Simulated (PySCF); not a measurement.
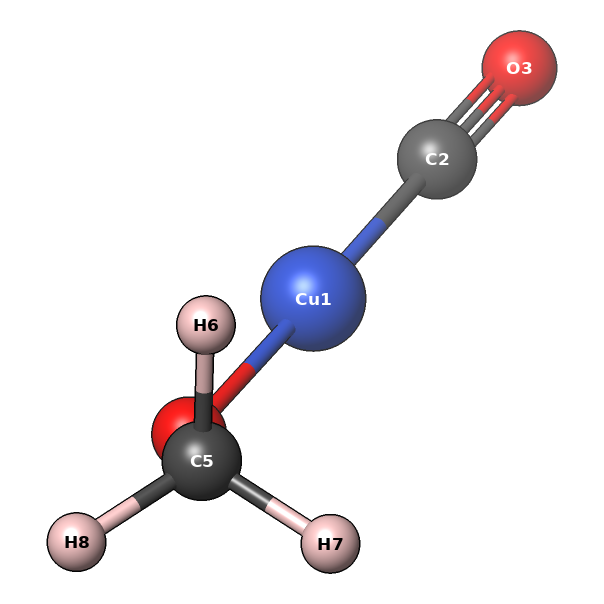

O4 lies behind C5. The molecule seen nearly along the C5–O4 bond, C5 in front. Distant atoms are faded towards the background colour. Charge 0, singlet. Computed geometry: PBE0-D3(BJ)/def2-SVP optimisation. No frequency run is at hand to confirm it as a minimum.

### What is the torsion angle H6–C5–O4–Cu1? The sign is positive where the front bond must turn clockwise to cover the back bond.

51°, synclinal (gauche).

Cost: the PBE0-D3(BJ)/def2-SVP geometry optimisation behind this (8 atoms in its input) took 3.4 min on one thread of Intel Xeon at 2.5 GHz, with a peak memory of 0.41 GiB. The host was shared, so the time is rough.
